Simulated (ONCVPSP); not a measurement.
# O: generating and testing an ONCV potential

Aim: build the potential from the settings below, then test how well it stands in for the atom: other configurations, scattering, ghost states and the plane-wave cutoff that it needs.

Program: ONCVPSP 4.0.1. Reference atom: PBE, scalar-relativistic, spherical and spin-unpolarised. All values are calculated.

### Step 1. Settings

The settings as typed:

| Property | Result |
| --- | --- |
| element | oxygen (O, Z = 8) |
| type | optimised norm-conserving Vanderbilt (ONCV) |
| frozen core | none |
| valence charge | 8 |
| reference configuration | 1s2 2s2 2p3.75 (charge +0.25) |
| partial waves | 1s+2s: rc 0.40 bohr, ncon 4, nbas 7, qcut 30.4 1/bohr, 2 projectors; 2p: rc 1.70 bohr, ncon 5, nbas 10, qcut 9.2 1/bohr, 2 projectors, debl 1 Ha; d scattering state at 0.07 Ha: rc 1.30 bohr, ncon 4, nbas 8, qcut 6.7 1/bohr, 1 projector |
| local potential | polynomial inside 0.30 bohr (lpopt 1, dvloc0 3 Ha) |
| core correction | not asked for |

The nodes and maxima of the atom's own shells, from an earlier all-electron run, set the scale for the radii.

All-electron outer shells of the reference configuration (PBE, scalar-relativistic, ld1.x):

```json
{"shell": "1s", "level (eV)": "-518.88", "outermost node (bohr)": "–", "outermost maximum (bohr)": "0.13"}
{"shell": "2s", "level (eV)": "-27.56", "outermost node (bohr)": "0.28", "outermost maximum (bohr)": "0.87"}
{"shell": "2p", "level (eV)": "-12.53", "outermost node (bohr)": "–", "outermost maximum (bohr)": "0.82"}
```

### Step 2. The generation run

The input, O.dat:

```
# ATOM AND REFERENCE CONFIGURATION
# atsym  z   nc   nv     iexc    psfile
  O 8.00    0    3        4      upf
#
#   n    l    f
    1    0    2.00
    2    0    2.00
    2    1    3.75
#
# PSEUDOPOTENTIAL AND OPTIMIZATION
# lmax
    2
#
#   l,   rc,      ep,       ncon, nbas, qcut
    0    0.40    0.00    4    7   30.40
    1    1.70    0.00    5   10    9.20
    2    1.30    0.07    4    8    6.70
#
# LOCAL POTENTIAL
# lloc, lpopt,  rc(5),   dvloc0
    4    1    0.30    3.00
#
# VANDERBILT-KLEINMAN-BYLANDER PROJECTORs
# l, nproj, debl
    0    2    3.70
    1    2    1.00
    2    1    1.80
#
# MODEL CORE CHARGE
# icmod, fcfact, rcfact
    0    0.00    0.00
#
# LOG DERIVATIVE ANALYSIS
# epsh1, epsh2, depsh
  -12.00    5.00    0.04
#
# OUTPUT GRID
# rlmax, drl
    6.00    0.01
#
# TEST CONFIGURATIONS
# ncnf
    4
# nvcnf
#   n    l    f
    3
    1    0    2.00
    2    0    2.00
    2    1    4.00
#
    3
    1    0    2.00
    2    0    2.00
    2    1    3.00
#
    3
    1    0    2.00
    2    0    2.00
    2    1    2.00
#
    3
    1    0    2.00
    2    0    2.00
    2    1    0.00
#
```

On the command line:

```console
$ oncvpsp.x < O.dat > O.out
```

The output, O.out (without the consistency checks and plot data):

```text
ONCVPSP  (Optimized Norm-Conservinng Vanderbilt PSeudopotential)
scalar-relativistic version 4.0.1

#   n    l    f        energy (Ha)
    1    0    2.00    -1.9068407E+01
    2    0    2.00    -1.0129078E+00
    2    1    3.75    -4.6049425E-01

Reference configufation results
  iterations    17
  all-electron total energy (Ha)   -7.49029828D+01

Begin loop to  construct optimized pseudo wave functions
and semi-local pseudopoentials for all angular momenta

Calculating optimized projector #   1

 for l=   0

    Fraction of norm inside rc  0.936049
    Optimizing pswf for qcut=  30.36 a_B^-1,  ecut= 460.75 Ha
    Residual kinetic energy error=  2.57D-05 Ha

    Energy error per electron        Cutoff
         Ha          eV             Ha
         0.01000     0.27211      321.41
         0.00100     0.02721      380.50
         0.00010     0.00272      429.97
         0.00001     0.00027      722.00

Calculating optimized projector #   2

 for l=   0

    Fraction of norm inside rc  0.032291
    Optimizing pswf for qcut=  30.36 a_B^-1,  ecut= 460.75 Ha
    Residual kinetic energy error=  1.34D-05 Ha

    Energy error per electron        Cutoff
         Ha          eV             Ha
         0.01000     0.27211      255.26
         0.00100     0.02721      341.91
         0.00010     0.00272      409.18
         0.00001     0.00027      472.85

   Wellstate for l =  1  n =  3
     eigenvalue =   0.5395
     asymptotic potential =   1.0395
     half-point radius =  3.4118

Calculating optimized projector #   1

 for l=   1

    Fraction of norm inside rc  0.803440
    Optimizing pswf for qcut=   9.20 a_B^-1,  ecut=  42.30 Ha
    Residual kinetic energy error=  3.18D-07 Ha

    Energy error per electron        Cutoff
         Ha          eV             Ha
         0.01000     0.27211       21.61
         0.00100     0.02721       28.05
         0.00010     0.00272       33.13
         0.00001     0.00027       36.99

Calculating optimized projector #   2

 for l=   1

    Fraction of norm inside rc  0.147647
    Optimizing pswf for qcut=   9.20 a_B^-1,  ecut=  42.30 Ha
    Residual kinetic energy error=  7.50D-07 Ha

    Energy error per electron        Cutoff
         Ha          eV             Ha
         0.01000     0.27211       20.52
         0.00100     0.02721       27.79
         0.00010     0.00272       33.50
         0.00001     0.00027       37.81

   Wellstate for l =  2  n =  3
     eigenvalue =   0.0700
     asymptotic potential =   0.5700
     half-point radius = 19.9994

Calculating optimized projector #   1

 for l=   2

    Fraction of norm inside rc  0.000257
    Optimizing pswf for qcut=   6.71 a_B^-1,  ecut=  22.51 Ha
    Residual kinetic energy error=  2.46D-07 Ha

    Energy error per electron        Cutoff
         Ha          eV             Ha
         0.01000     0.27211        0.29
         0.00100     0.02721        0.92
         0.00010     0.00272        3.74
         0.00001     0.00027       10.26

Construct Vanderbilt / Kleinmman-Bylander projectors

B matrix Hermiticity error, ll=   0
   1   2    3.7716E-03

  Orthonormal projector coefficients -5.1726E+01 -1.3429E+01

B matrix Hermiticity error, ll=   1
   1   2    4.6733E-05

  Orthonormal projector coefficients -1.2843E+01 -1.7866E+00

Pseudoatom total energy  -73.708449

Diagnostic tests using Vanderbilt-Kleinman-Bylander pseudopotentials
  1 or more projectors used as specified by nproj input data

   l    rcore       rmatch      e in        delta e   norm test  slope test

   0   0.4015457   0.4137375 -19.0684067  -0.0000562   1.0005066   1.0004438
   0   0.4015457   0.4137375  -1.0129078   0.0001163   1.0001671   1.0001551

   1   1.7078368   1.7596904  -0.4604943  -0.0000015   1.0000376   1.0000447
   1   1.7078368   1.7596904   0.5395058   0.0000023   1.0000979   1.0000979

   2   1.3047798   1.3443958   0.0700000   0.0000145   1.0000012   1.0000012

 Testing for bound ghosts
   n   l    E NL Schr. Eq   E Basis Diag.   E Cutoff

   1   0      -19.068463      -19.067967   1172.19
   2   0       -1.012791        1.249604   1172.19

   2   1       -0.460496       -0.459639    171.40

 Testing for highly-localized positive-energy ghosts
       l    <radius>/rc     E Basis Diag.   E Cutoff

       2        0.385666        1.816188    149.40  WARNING - GHOST(+)

Test configuration 0

   n   l     f        eae           eps        diff
   1   0  2.0000  -19.06840673  -19.06846297   -5.62D-05
   2   0  2.0000   -1.01290784   -1.01279150    1.16D-04
   2   1  3.7500   -0.46049425   -0.46049580   -1.55D-06

    Total energies and differences
      AE_ref= -7.49029828D+01  AE_tst= -7.49029828D+01  dif=  0.00D+00
      PS_ref= -7.37084489D+01  PS_tst= -7.37084489D+01  dif= -1.56D-13
      PSP excitation error=  1.56D-13

Test configuration 1

   n   l     f        eae           eps        diff
   1   0  2.0000  -18.91476935  -18.91757991   -2.81D-03
   2   0  2.0000   -0.88057190   -0.88032015    2.52D-04
   2   1  4.0000   -0.33186936   -0.33211782   -2.48D-04

    Total energies and differences
      AE_ref= -7.49029828D+01  AE_tst= -7.50018258D+01  dif= -9.88D-02
      PS_ref= -7.37084489D+01  PS_tst= -7.38073336D+01  dif= -9.89D-02
      PSP excitation error=  4.17D-05

Test configuration 2

   n   l     f        eae           eps        diff
   1   0  2.0000  -19.60819054  -19.59373093    1.45D-02
   2   0  2.0000   -1.45761465   -1.45715322    4.61D-04
   2   1  3.0000   -0.89851879   -0.89588852    2.63D-03

    Total energies and differences
      AE_ref= -7.49029828D+01  AE_tst= -7.43980121D+01  dif=  5.05D-01
      PS_ref= -7.37084489D+01  PS_tst= -7.32042250D+01  dif=  5.04D-01
      PSP excitation error=  7.47D-04

Test configuration 3

   n   l     f        eae           eps        diff
   1   0  2.0000  -20.49678569  -20.44392923    5.29D-02
   2   0  2.0000   -2.14418580   -2.13948634    4.70D-03
   2   1  2.0000   -1.58911092   -1.57530984    1.38D-02

    Total energies and differences
      AE_ref= -7.49029828D+01  AE_tst= -7.31637494D+01  dif=  1.74D+00
      PS_ref= -7.37084489D+01  PS_tst= -7.19772014D+01  dif=  1.73D+00
      PSP excitation error=  7.99D-03

Test configuration 4

   n   l     f        eae           eps        diff
   1   0  2.0000  -22.80204874  -22.59018584    2.12D-01
   2   0  2.0000   -3.77503404   -3.73511282    3.99D-02

    Total energies and differences
      AE_ref= -7.49029828D+01  AE_tst= -6.83579341D+01  dif=  6.55D+00
      PS_ref= -7.37084489D+01  PS_tst= -6.72555787D+01  dif=  6.45D+00
      PSP excitation error=  9.22D-02
```

Wall time 3.3 s (1 thread of AMD EPYC 7B13, shared host).

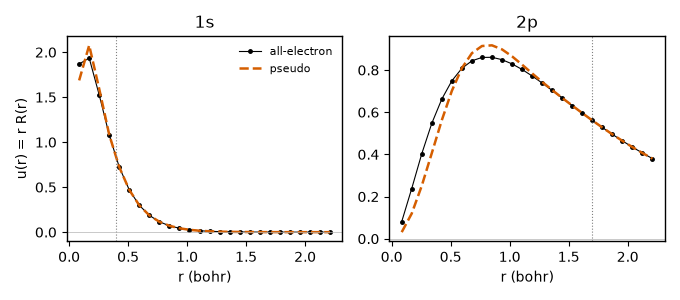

Bound waves of the atom and their pseudo partners (1s, 2p), with the matching radii dotted. The curves join 26 sampled radii.

### Step 3. The configuration tests of the same run

Excitation and ionisation energies from 1s2 2s2 2p3.75, with the error of the potential.

| valence configuration | charge | ΔE all-electron (eV) | error AE − PS (meV) |
| --- | --- | --- | --- |
| 1s2 2s2 2p4 | 0 | -2.690 | +1.1 |
| 1s2 2s2 2p3 | +1 | 13.741 | +20 |
| 1s2 2s2 2p2 | +2 | 47.327 | +217 |
| 1s2 2s2 2p0 | +4 | 178.100 | +2509 |

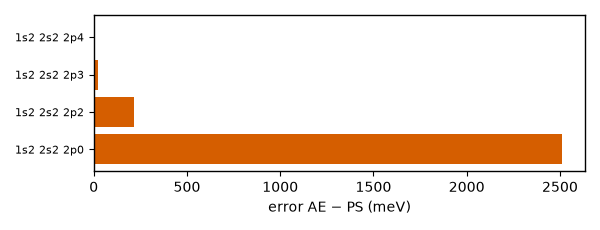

Error of the potential in each test configuration.

### Step 4. Logarithmic derivatives

Taken from the files of the generation run. The phase is arctan(r·R′/R) of the radial function R, unwrapped, with energies in Ha. A pole is an energy at which the radial function vanishes at the test radius. The pseudo phase is shifted by a multiple of π to meet the all-electron one at the reference energy. Levels narrower than the energy grid can be missing from the poles. The last column is the largest difference on the grid between −0.5 and +0.5 Ha.

| channel | radius (bohr) | reference (Ha) | poles AE | poles PS | window around the reference with phases within 0.05 rad (Ha) | largest difference near zero (rad) |
| --- | --- | --- | --- | --- | --- | --- |
| s | 0.41 | -1.01 | none | none | the whole range | 0.000 |
| p | 1.73 | -0.46 | 0.00 | 0.00, 4.36 | below 3.9 | 0.000 |
| d | 1.32 | 0.07 | none | 1.81 | below 1.8 | 0.000 |

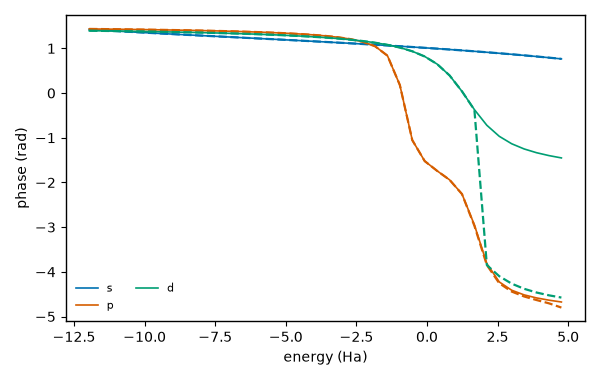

Phases by channel: all-electron solid, pseudo dashed.

### Step 5. Plane-wave cutoff and ghosts

Read off the output, the cutoffs (Ha) at which the residual kinetic energy of the hardest occupied pseudo-wave falls to 1 and 0.1 mHa per electron: 380 Ha and 430 Ha.

The program's own ghost test: no bound ghost flagged; GHOST(+) flagged for d at 49.4 eV.

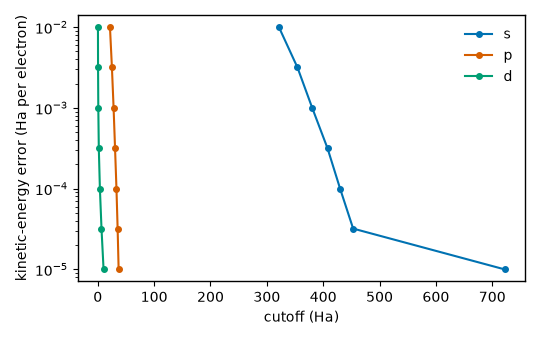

Convergence profile of the first projector's wave in each channel.

### Step 6. Summary of results

```
                                                quantity                       value
  cutoffs for 1 and 0.1 mHa per electron, occupied waves           380 Ha and 430 Ha
                                            bound ghosts                  none found
                                          GHOST(+) flags                  d at 49 eV
                            largest test error (AE − PS)  +2509 meV, for 1s2 2s2 2p0
largest phase difference near zero energy, channels read                   0.000 rad
```

In words: By total energies transferability is poor: the largest error is 2509 meV on 178.1 eV, for 1s2 2s2 2p0. That test lies far up in energy; among those under 40 eV, nearer to bonding, the largest error is 20 meV. It counts as very hard, with 380 Ha needed at the looser tolerance. No bound ghost shows below the valence levels. Near zero energy the phases of the channels with partial waves agree within 0.001 rad. The program also flags highly localised states, GHOST(+) (d). All of this concerns the isolated atom, not yet a solid.
